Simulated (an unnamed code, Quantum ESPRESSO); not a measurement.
# Gate doping of 1T-CdF2, 1 layer, part 3 of 8

Aim: where the induced charge goes and how the bands change when 1T-CdF2, 1 layer is doped by a gate.

Quantum ESPRESSO 7.5; plane-wave DFT, PBE, GBRV ultrasoft pseudopotentials; geometry by the unnamed code with PAW datasets.

So far. Step 3 (SCF with pw.x: neutral sheet, no gate): The run needed 16 iterations to bring the estimated error under 1e-07 Ry.

### 6. Bands along a path: neutral sheet, no gate

The density is frozen and the levels are solved along a path.

g0.bands.in

```
&control
  prefix = 'g0.bands'
  outdir = './out'
  pseudo_dir = './pseudo'
  calculation = 'bands'
  tefield = .true.
  dipfield = .true.
/
&system
  ibrav = 0
  nat = 3
  ntyp = 2
  ecutwfc = 40
  ecutrho = 200
  occupations = 'smearing'
  smearing = 'fd'
  degauss = 0.004
  edir = 3
  emaxpos = 0.226352
  eopreg = 0.01
  eamp = 0.0
  nbnd = 19
/
&electrons
  conv_thr = 1e-07
  mixing_beta = 0.4
  electron_maxstep = 120
  mixing_mode = 'local-TF'
/
ATOMIC_SPECIES
  F   18.9984  f_pbe_v1.4.uspp.F.UPF
  Cd  112.4140  cd_pbe_v1.uspp.F.UPF
CELL_PARAMETERS angstrom
  3.54880963174863 0.00000000000000 0.00000000000000
  -1.77440481587431 3.07335929428921 0.00000000000000
  0.00000000000000 0.00000000000000 24.33380789530000
ATOMIC_POSITIONS crystal
  F   0.666666666667 0.333333333333 0.459002543664
  Cd  -0.000000000000 -0.000000000000 0.499999418800
  F   0.333333333333 0.666666666667 0.540998037536
K_POINTS crystal_b
4
  0.0000000000 0.0000000000 0.0000000000 14
  0.5000000000 0.0000000000 0.0000000000 14
  0.3333333333 0.3333333333 0.0000000000 14
  0.0000000000 0.0000000000 0.0000000000 1
```

Launch:

```sh
$ cp -r out/g0.save out/g0.bands.save
$ cp out/g0.xml out/g0.bands.xml
$ OMP_NUM_THREADS=1 mpirun -n 4 pw.x -nk 4 -in g0.bands.in > g0.bands.out
```

What it wrote:

```text
[banner, memory and clock lines left out]
Program PWSCF v.7.5 starts

          URL

     Presently no symmetry can be used with electric field

     Atomic positions and unit cell read from directory:
     ./out/g0.bands.save/

     G-vector sticks info

     bravais-lattice index     =            0
     lattice parameter (alat)  =       6.7063  a.u.
     unit-cell volume          =    1791.0294 (a.u.)^3
     number of atoms/cell      =            3
     number of atomic types    =            2
     number of electrons       =        26.00
     number of Kohn-Sham states=           19
     kinetic-energy cutoff     =      40.0000  Ry
     charge density cutoff     =     200.0000  Ry
     Exchange-correlation= SLA  PW   PBE  PBE
                           (   1   4   3   4   0   0   0)

     celldm(1)=   6.706278  celldm(2)=   0.000000  celldm(3)=   0.000000
     celldm(4)=   0.000000  celldm(5)=   0.000000  celldm(6)=   0.000000

     crystal axes: (cart. coord. in units of alat)
               a(1) = (   1.000000   0.000000   0.000000 )
               a(2) = (  -0.500000   0.866025   0.000000 )
               a(3) = (   0.000000   0.000000   6.856893 )

     reciprocal axes: (cart. coord. in units 2 pi/alat)
               b(1) = (  1.000000  0.577350 -0.000000 )
               b(2) = (  0.000000  1.154701  0.000000 )
               b(3) = (  0.000000 -0.000000  0.145839 )

     PseudoPot. # 1 for F  read from file:
     ./pseudo/f_pbe_v1.4.uspp.F.UPF
     Pseudo is Ultrasoft, Zval =  7.0
     Generated by new atomic code, or converted to UPF format
     Using radial grid of  799 points,  4 beta functions with:
                l(1) =   0
                l(2) =   0
                l(3) =   1
                l(4) =   1
     Q(r) pseudized with  8 coefficients,  rinner =    0.950   0.950   0.950

     PseudoPot. # 2 for Cd read from file:
     ./pseudo/cd_pbe_v1.uspp.F.UPF
     Pseudo is Ultrasoft + core correction, Zval = 12.0
     Generated by new atomic code, or converted to UPF format
     Using radial grid of  889 points,  6 beta functions with:
                l(1) =   0
                l(2) =   0
                l(3) =   1
                l(4) =   1
                l(5) =   2
                l(6) =   2
     Q(r) pseudized with  6 coefficients,  rinner =    1.000   1.000   1.000
                                                       1.000   1.000

     atomic species   valence    mass     pseudopotential
     F                 7.00    18.99840     F ( 1.00)
     Cd               12.00   112.41400     Cd( 1.00)

     No symmetry found

   Cartesian axes

     site n.     atom                  positions (alat units)
         1        F      tau(   1) = (   0.5000000   0.2886751   3.1473313  )
         2        Cd     tau(   2) = (   0.0000000   0.0000000   3.4284425  )
         3        F      tau(   3) = (  -0.0000000   0.5773503   3.7095657  )

     number of k points=    43  Fermi-Dirac smearing, width (Ry)=  0.0040
                       cart. coord. in units 2pi/alat
        k(    1) = (   0.0000000   0.0000000   0.0000000), wk =   0.0465116
        k(    2) = (   0.0357143   0.0206197   0.0000000), wk =   0.0465116
        k(    3) = (   0.0714286   0.0412393   0.0000000), wk =   0.0465116
        k(    4) = (   0.1071429   0.0618590   0.0000000), wk =   0.0465116
        k(    5) = (   0.1428571   0.0824786   0.0000000), wk =   0.0465116
        k(    6) = (   0.1785714   0.1030983   0.0000000), wk =   0.0465116
        k(    7) = (   0.2142857   0.1237179   0.0000000), wk =   0.0465116
        k(    8) = (   0.2500000   0.1443376   0.0000000), wk =   0.0465116
        k(    9) = (   0.2857143   0.1649572   0.0000000), wk =   0.0465116
        k(   10) = (   0.3214286   0.1855769   0.0000000), wk =   0.0465116
        k(   11) = (   0.3571429   0.2061965   0.0000000), wk =   0.0465116
        k(   12) = (   0.3928571   0.2268162   0.0000000), wk =   0.0465116
        k(   13) = (   0.4285714   0.2474358   0.0000000), wk =   0.0465116
        k(   14) = (   0.4642857   0.2680555   0.0000000), wk =   0.0465116
        k(   15) = (   0.5000000   0.2886751   0.0000000), wk =   0.0465116
        k(   16) = (   0.4880952   0.3092948   0.0000000), wk =   0.0465116
        k(   17) = (   0.4761905   0.3299144   0.0000000), wk =   0.0465116
        k(   18) = (   0.4642857   0.3505341   0.0000000), wk =   0.0465116
        k(   19) = (   0.4523810   0.3711537   0.0000000), wk =   0.0465116
        k(   20) = (   0.4404762   0.3917734   0.0000000), wk =   0.0465116
        k(   21) = (   0.4285714   0.4123930   0.0000000), wk =   0.0465116
        k(   22) = (   0.4166667   0.4330127   0.0000000), wk =   0.0465116
        k(   23) = (   0.4047619   0.4536324   0.0000000), wk =   0.0465116
        k(   24) = (   0.3928571   0.4742520   0.0000000), wk =   0.0465116
        k(   25) = (   0.3809524   0.4948717   0.0000000), wk =   0.0465116
        k(   26) = (   0.3690476   0.5154913   0.0000000), wk =   0.0465116
        k(   27) = (   0.3571429   0.5361110   0.0000000), wk =   0.0465116
        k(   28) = (   0.3452381   0.5567306   0.0000000), wk =   0.0465116
        k(   29) = (   0.3333333   0.5773503   0.0000000), wk =   0.0465116
        k(   30) = (   0.3095238   0.5361110   0.0000000), wk =   0.0465116
        k(   31) = (   0.2857143   0.4948717   0.0000000), wk =   0.0465116
        k(   32) = (   0.2619048   0.4536324   0.0000000), wk =   0.0465116
        k(   33) = (   0.2380952   0.4123930   0.0000000), wk =   0.0465116
        k(   34) = (   0.2142857   0.3711537   0.0000000), wk =   0.0465116
        k(   35) = (   0.1904762   0.3299144   0.0000000), wk =   0.0465116
        k(   36) = (   0.1666667   0.2886751   0.0000000), wk =   0.0465116
        k(   37) = (   0.1428571   0.2474358   0.0000000), wk =   0.0465116
        k(   38) = (   0.1190476   0.2061965   0.0000000), wk =   0.0465116
        k(   39) = (   0.0952381   0.1649572   0.0000000), wk =   0.0465116
        k(   40) = (   0.0714286   0.1237179   0.0000000), wk =   0.0465116
        k(   41) = (   0.0476190   0.0824786   0.0000000), wk =   0.0465116
        k(   42) = (   0.0238095   0.0412393   0.0000000), wk =   0.0465116
        k(   43) = (   0.0000000   0.0000000   0.0000000), wk =   0.0465116

     Dense  grid:    85215 G-vectors     FFT dimensions: (  32,  32, 216)

     Smooth grid:    61415 G-vectors     FFT dimensions: (  27,  27, 192)

     Check: negative core charge=   -0.000001

     The potential is recalculated from file :
     ./out/g0.bands.save/charge-density

     negative rho (up, down):  2.248E-02 0.000E+00

     Adding external electric field

[...]
k = 0.3571 0.2062 0.0000 (  7660 PWs)   bands (ev):

   -26.7997 -26.6262 -11.9078 -11.8681 -11.4060 -11.3303 -11.1901  -9.2582
    -8.6889  -8.4990  -7.7126  -7.1864  -6.8381  -0.4089   2.3794   3.3385
     3.6386   3.8530   4.1224

          k = 0.3929 0.2268 0.0000 (  7658 PWs)   bands (ev):

   -26.7747 -26.6409 -11.8934 -11.8875 -11.3464 -11.2698 -11.1498  -9.2895
    -8.8528  -8.5804  -7.7612  -7.1530  -6.8290  -0.0650   2.6064   3.3581
     3.9445   4.2567   4.3694

          k = 0.4286 0.2474 0.0000 (  7652 PWs)   bands (ev):

   -26.7521 -26.6557 -11.9080 -11.8852 -11.3155 -11.1944 -11.1134  -9.3074
    -8.9900  -8.6459  -7.7981  -7.1273  -6.8212   0.2370   2.6429   3.3927
     4.3663   4.6674   4.7659

          k = 0.4643 0.2681 0.0000 (  7676 PWs)   bands (ev):

   -26.7339 -26.6691 -11.9227 -11.8813 -11.2989 -11.1372 -11.0880  -9.3152
    -9.0834  -8.6885  -7.8212  -7.1112  -6.8160   0.4578   2.5363   3.5501
     4.7915   5.0059   5.2228

          k = 0.5000 0.2887 0.0000 (  7674 PWs)   bands (ev):

   -26.7257 -26.6756 -11.9279 -11.8801 -11.2935 -11.1160 -11.0788  -9.3169
    -9.1170  -8.7034  -7.8291  -7.1057  -6.8142   0.5420   2.4777   3.6344
     4.9231   5.3780   5.4506

          k = 0.4881 0.3093 0.0000 (  7676 PWs)   bands (ev):

   -26.7256 -26.6756 -11.9247 -11.8785 -11.2943 -11.1172 -11.0813  -9.3243
    -9.1122  -8.6987  -7.8312  -7.1055  -6.8184   0.5462   2.4896   3.6380
     4.9289   5.3843   5.4573

          k = 0.4762 0.3299 0.0000 (  7680 PWs)   bands (ev):

   -26.7251 -26.6755 -11.9151 -11.8737 -11.2966 -11.1208 -11.0883  -9.3455
    -9.0978  -8.6857  -7.8375  -7.1050  -6.8307   0.5586   2.5249   3.6488
     4.9461   5.4031   5.4772

          k = 0.4643 0.3505 0.0000 (  7672 PWs)   bands (ev):

   -26.7243 -26.6755 -11.8992 -11.8657 -11.3005 -11.1265 -11.0996  -9.3777
    -9.0744  -8.6668  -7.8486  -7.1040  -6.8502   0.5789   2.5831   3.6667
     4.9743   5.4344   5.5105

          k = 0.4524 0.3712 0.0000 (  7670 PWs)   bands (ev):

   -26.7231 -26.6754 -11.8777 -11.8548 -11.3062 -11.1341 -11.1146  -9.4178
    -9.0425  -8.6448  -7.8652  -7.1026  -6.8752   0.6065   2.6630   3.6914
     5.0127   5.4781   5.5570

          k = 0.4405 0.3918 0.0000 (  7656 PWs)   bands (ev):

   -26.7216 -26.6754 -11.8511 -11.8412 -11.3135 -11.1433 -11.1326  -9.4624
    -9.0030  -8.6222  -7.8880  -7.1009  -6.9038   0.6405   2.7634   3.7227
     5.0598   5.5339   5.6168

          k = 0.4286 0.4124 0.0000 (  7658 PWs)   bands (ev):

   -26.7198 -26.6755 -11.8251 -11.8203 -11.3224 -11.1538 -11.1527  -9.5089
    -8.9569  -8.6010  -7.9179  -7.0987  -6.9338   0.6798   2.8825   3.7601
     5.1123   5.6014   5.6898

          k = 0.4167 0.4330 0.0000 (  7668 PWs)   bands (ev):

   -26.7176 -26.6759 -11.8070 -11.7867 -11.3322 -11.1740 -11.1651  -9.5550
    -8.9053  -8.5826  -7.9556  -7.0961  -6.9631   0.7230   3.0185   3.8030
     5.1629   5.6792   5.7760

          k = 0.4048 0.4536 0.0000 (  7672 PWs)   bands (ev):

   -26.7151 -26.6766 -11.7874 -11.7521 -11.3419 -11.1957 -11.1772  -9.5987
    -8.8494  -8.5677  -8.0009  -7.0932  -6.9898   0.7687   3.1692   3.8503
     5.1945   5.7624   5.8751

          k = 0.3929 0.4743 0.0000 (  7664 PWs)   bands (ev):

   -26.7122 -26.6776 -11.7669 -11.7190 -11.3497 -11.2170 -11.1900  -9.6386
    -8.7904  -8.5568  -8.0532  -7.0899  -7.0126   0.8149   3.3326   3.9007
     5.1719   5.8242   5.9542

          k = 0.3810 0.4949 0.0000 (  7664 PWs)   bands (ev):

   -26.7089 -26.6792 -11.7460 -11.6908 -11.3529 -11.2370 -11.2034  -9.6732
    -8.7299  -8.5497  -8.1107  -7.0862  -7.0311   0.8596   3.5064   3.9522
     5.0627   5.8553   6.0322

          k = 0.3690 0.5155 0.0000 (  7665 PWs)   bands (ev):

   -26.7053 -26.6813 -11.7256 -11.6710 -11.3487 -11.2553 -11.2177  -9.7014
    -8.6701  -8.5463  -8.1703  -7.0823  -7.0454   0.9001   3.6880   4.0019
     4.8848   5.9292   6.1510

          k = 0.3571 0.5361 0.0000 (  7667 PWs)   bands (ev):

   -26.7013 -26.6842 -11.7064 -11.6621 -11.3354 -11.2712 -11.2327  -9.7223
    -8.6145  -8.5458  -8.2271  -7.0781  -7.0559   0.9336   3.8746   4.0462
     4.6778   6.0451   6.2839

          k = 0.3452 0.5567 0.0000 (  7647 PWs)   bands (ev):

   -26.6969 -26.6877 -11.6891 -11.6640 -11.3148 -11.2847 -11.2477  -9.7351
    -8.5705  -8.5477  -8.2719  -7.0736  -7.0634   0.9566   4.0477   4.0954
     4.4672   6.1881   6.4194

          k = 0.3333 0.5774 0.0000 (  7653 PWs)   bands (ev):

   -26.6925 -26.6919 -11.6744 -11.6743 -11.2960 -11.2959 -11.2571  -9.7395
    -8.5508  -8.5508  -8.2900  -7.0690  -7.0688   0.9652   4.0799   4.2671
     4.2673   6.3438   6.3443

          k = 0.3095 0.5361 0.0000 (  7657 PWs)   bands (ev):

   -26.7039 -26.6817 -11.7087 -11.6528 -11.3190 -11.3139 -11.2177  -9.7222
    -8.5933  -8.5561  -8.2296  -7.0774  -7.0588   0.9222   3.9339   4.0066
     4.6539   5.9731   6.0006

          k = 0.2857 0.4949 0.0000 (  7667 PWs)   bands (ev):

   -26.7197 -26.6699 -11.7484 -11.6412 -11.3660 -11.3330 -11.1745  -9.6728
    -8.6564  -8.5515  -8.1172  -7.0879  -7.0476   0.7751   3.7249   3.7775
     5.0390   5.3373   5.5641

          k = 0.2619 0.4536 0.0000 (  7637 PWs)   bands (ev):

   -26.7397 -26.6568 -11.7859 -11.6378 -11.4178 -11.3608 -11.1542  -9.5991
    -8.6840  -8.5267  -7.9989  -7.1048  -7.0348   0.5169   3.4295   3.6466
     4.7464   5.0290   5.1489

          k = 0.2381 0.4124 0.0000 (  7627 PWs)   bands (ev):

   -26.7635 -26.6429 -11.8203 -11.6448 -11.4697 -11.3969 -11.1584  -9.5112
    -8.6632  -8.4751  -7.8850  -7.1307  -7.0197   0.1696   3.0270   3.6412
     4.2247   4.5065   4.6707

          k = 0.2143 0.3712 0.0000 (  7619 PWs)   bands (ev):

   -26.7907 -26.6283 -11.8552 -11.6729 -11.5171 -11.4274 -11.1823  -9.4160
    -8.5965  -8.3967  -7.7776  -7.1656  -7.0015  -0.2330   2.6144   3.5041
     3.8334   4.0135   4.3821

          k = 0.1905 0.3299 0.0000 (  7633 PWs)   bands (ev):

   -26.8203 -26.6135 -11.8956 -11.7319 -11.5574 -11.4359 -11.2167  -9.3144
    -8.4959  -8.2994  -7.6766  -7.2067  -6.9797  -0.6617   2.2155   3.1421
     3.5019   3.5638   4.3434

          k = 0.1667 0.2887 0.0000 (  7655 PWs)   bands (ev):

   -26.8511 -26.5988 -11.9440 -11.8144 -11.5927 -11.4221 -11.2504  -9.2035
    -8.3782  -8.1960  -7.5835  -7.2457  -6.9537  -1.0946   1.8422   2.7643
     3.1568   3.1617   4.1711

          k = 0.1429 0.2474 0.0000 (  7637 PWs)   bands (ev):

   -26.8819 -26.5847 -11.9988 -11.9056 -11.6292 -11.3949 -11.2733  -9.0800
    -8.2615  -8.0997  -7.5135  -7.2587  -6.9240  -1.5152   1.5014   2.4258
     2.8096   2.8392   3.8197

          k = 0.1190 0.2062 0.0000 (  7647 PWs)   bands (ev):

   -26.9111 -26.5718 -12.0559 -11.9943 -11.6703 -11.3614 -11.2812  -8.9431
    -8.1610  -8.0213  -7.4993  -7.2066  -6.8921  -1.9091   1.1979   2.1360
     2.5087   2.5640   3.5156

          k = 0.0952 0.1650 0.0000 (  7641 PWs)   bands (ev):

   -26.9373 -26.5604 -12.1104 -12.0733 -11.7136 -11.3267 -11.2772  -8.7958
    -8.0846  -7.9681  -7.5284  -7.1019  -6.8605  -2.2619   0.9366   1.8975
     2.2604   2.3363   3.2625

          k = 0.0714 0.1237 0.0000 (  7645 PWs)   bands (ev):

   -26.9593 -26.5511 -12.1578 -12.1383 -11.7534 -11.2950 -11.2675  -8.6457
    -8.0325  -7.9432  -7.5669  -6.9858  -6.8325  -2.5591   0.7230   1.7114
     2.0658   2.1579   3.0629

          k = 0.0476 0.0825 0.0000 (  7669 PWs)   bands (ev):

   -26.9758 -26.5441 -12.1945 -12.1863 -11.7849 -11.2696 -11.2574  -8.5056
    -8.0006  -7.9456  -7.6000  -6.8849  -6.8108  -2.7856   0.5635   1.5783
     1.9260   2.0300   2.9189

          k = 0.0238 0.0412 0.0000 (  7679 PWs)   bands (ev):

   -26.9861 -26.5398 -12.2177 -12.2158 -11.8049 -11.2532 -11.2501  -8.3969
    -7.9840  -7.9656  -7.6216  -6.8169  -6.7974  -2.9281   0.4645   1.4983
     1.8417   1.9531   2.8319

          k = 0.0000 0.0000 0.0000 (  7665 PWs)   bands (ev):

   -26.9896 -26.5384 -12.2256 -12.2256 -11.8117 -11.2475 -11.2475  -8.3528
    -7.9789  -7.9789  -7.6289  -6.7929  -6.7929  -2.9768   0.4309   1.4716
     1.8136   1.9274   2.8028

     XML data file, pseudopotentials, collected wavefunctions

[key lines of the parts left out:]
Dipole field          0.0000 Ry au,
```

Band numbers count within the set of bands kept for display. The electronic bands at the labelled points (eV, zero at the highest filled level of the SCF mesh; v1 is the highest filled band, c1 the lowest empty one):

```csv
point,v4,v3,v2,v1,c1
Γ,-1.19,-0.84,0.00,0.00,3.82
M,-1.91,-1.04,-0.31,-0.02,7.34
K,-1.76,-1.50,-0.28,-0.28,7.76
Γ,-1.19,-0.84,0.00,0.00,3.82
```

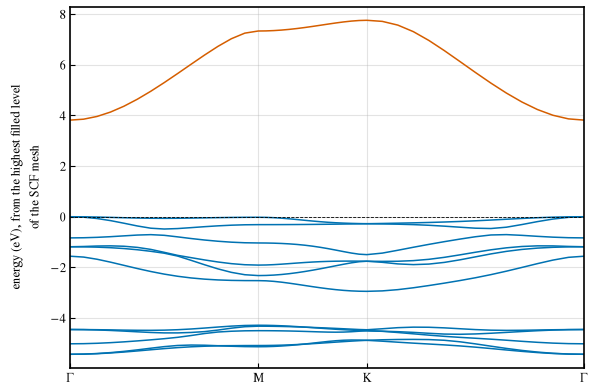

Electronic bands along the path; lines of filled and empty bands in two colours.

Along this path the valence top lies at Γ and the conduction bottom at Γ. The valence levels at Γ and M lie only 0.02 eV apart, so strain, functional or spin-orbit coupling can change their order.

(Continued in part 4 of 8.)

[Logs are printed without paths, hosts, clocks, repeated set-up lines and the standing remarks that a program may print on its own settings, such as how far it seeks lower states.]

[Hosts, paths, dates, database ids (printed as entryN), source tags and the programs' standing remarks are cut or masked in the printed files.]

[Maps of the electrostatic potential energy from the unnamed code leave out the sawtooth potential of an applied field or a dipole correction, so their vacuum need not be flat; planar profiles and work functions include it.]
